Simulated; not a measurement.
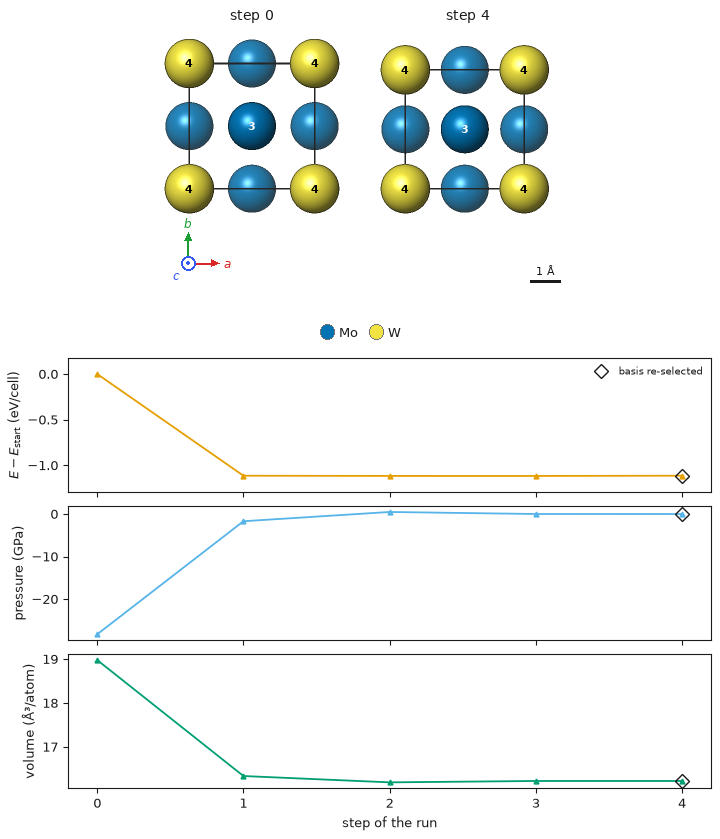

First and last geometry of a relaxation of solid Mo3W (a generated structure, set up in Pm-3m) (coarse preliminary run), with the history of the run. A spheres-only model of the cell of the calculation, seen along the c axis.

Level of theory: DFT PBE, scalar-relativistic, plane waves, PAW. (plane-wave cutoff 420 eV; k-point mesh 4 × 4 × 4; occupations gaussian; smearing width 0.1 eV; no spin polarisation; cell and atoms relaxed; force threshold 0.04 eV/Å; at most 70 steps)

### Read the history and describe the run.

It converged. No atom moves by more than 0.005 Å relative to the cell. The volume changes by −14.5 %, with a = b = c 4.234 → 4.018 Å (−5.1 %). Near-neighbour distances that change, for instance: Mo–W 2.994 → 2.841 Å, Mo–Mo 2.994 → 2.841 Å. The space group stays Pm-3m (No. 221). Over 3 accepted moves (4 points after the start) the energy falls by 1.113 eV per cell of the calculation. All forces vanish by symmetry, so only the cell relaxes. Pressure: −28.24 GPa at the start and −0.01 GPa at the end. At 1 point the geometry stayed and the basis and grid were re-selected for the new cell (energy shift of 2.7 meV per cell of the calculation at most each time).

```csv
step,"E − E(0), meV/atom","pressure, GPa","volume, Å³/atom",note
0,0.00,-28.24,18.978,
1,-278.32,-1.70,16.336,
2,-278.92,0.48,16.191,
3,-278.96,0.00,16.223,
4,-278.28,-0.01,16.223,"same geometry, new basis"
```

Limits of the set-up: the k-point mesh may be coarse for a cell with partly filled bands.

Run time: the PBE cell relaxation behind this (4 atoms in its input) needed 15 s on one thread of Arm Neoverse N1, with a peak memory of 0.33 GiB. The command was `dft run input.yaml --threads 1 --pin off --max-ram 2560MiB --backend cpu --events-out ev --progress --plain --runs-dir out`. The host was shared with other jobs. The program was a development build.
